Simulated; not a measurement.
# CoSi₂/GaP/CoSi₂, plane by plane

A film of GaP between CoSi₂ on both sides, with empty space beyond the electrodes. The atoms were relaxed with PBE.

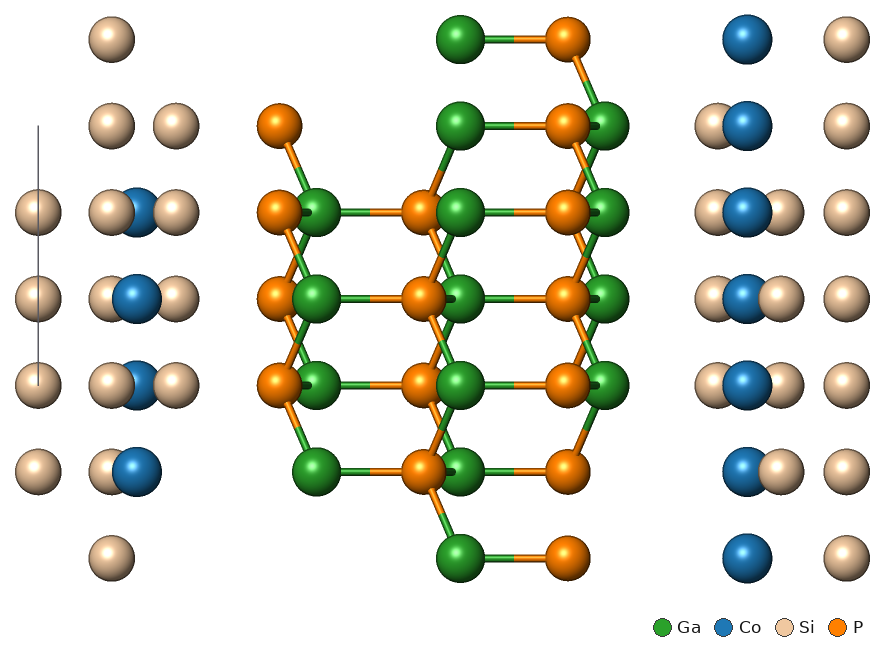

GaP has the zinc-blende structure here. Left to right the picture shows four planes of CoSi₂, six planes that each hold Ga or P, and four planes of CoSi₂. From its first to its last plane the GaP film measures 7.23 Å. Next to it the electrodes' nearest planes stand 2.30 Å away on the left and 2.51 Å on the right. To share one net in the plane, the materials are stretched (+) or compressed (−) along the interface: CoSi₂ by +1.4 % and GaP by −1.4 %.

```
plane  atoms  distance to the next (Å)
    1   1 Si                      1.63
    2   1 Si                      0.56
    3   1 Co                      0.87
    4   1 Si                      2.30
    5    1 P                      0.82
    6   1 Ga                      2.38
    7    1 P                      0.82
    8   1 Ga                      2.38
    9    1 P                      0.82
   10   1 Ga                      2.51
   11   1 Si                      0.66
   12   1 Co                      0.75
   13   1 Si                      1.46
   14   1 Si
```

Cost of the run (relaxation of atoms, PBE, Ga3Co2Si6P3, 14 atoms, k-mesh 8×8×1, cutoff 420 eV): 28 s of wall time on 8 threads of Arm Neoverse N1, shared host.
